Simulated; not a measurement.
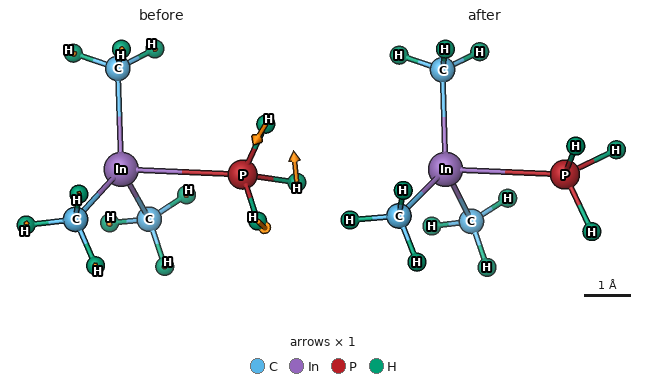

The structure of C$_{3}$H$_{12}$InP before (left) and after (right) a relaxation, at one scale. The orange arrows give the displacements, at their true length.

A ball-and-stick model, seen at a tilt.

The start comes from PBE-D4/def2-SVP.

Level of theory: RKS PBE0-D4/def2-TZVP. Set-up: force threshold 0.005 eV/Å; at most 150 steps.

What changed between the two?

The largest moves after the best rigid fit, 0.73 Å, are those of H atoms. By element the largest moves are H 0.73 Å, C 0.08 Å, In 0.03 Å, P 0.02 Å. Near-neighbour distances that change, for instance: In–P 2.923 → 2.874 Å, C–In 2.202 → 2.175 Å, H–P 1.434 → 1.413 Å, C–H 1.108 → 1.092 Å. Among other motions, groups turn about In–P by about 35°. After 22 accepted moves (24 points after the start) the energy has fallen by 1.78 kcal/mol. Largest force component: 0.52 eV/Å at the start, 0.0036 eV/Å at the end. The line search rejected the trial steps at points 6, 19 of the run, counted from 0. The forces were under the threshold at step 5 (counted from 0), but the run went on from there.

Time and hardware: the PBE0-D4/def2-TZVP relaxation behind this (17 atoms in its input) took 3 min of wall time on 4 threads of Arm Neoverse V2. The command was `dft run in.yaml --threads 4 --pin off --events-out ev --progress --plain --max-ram 11315MiB`. The host was shared, and the program was a development build.
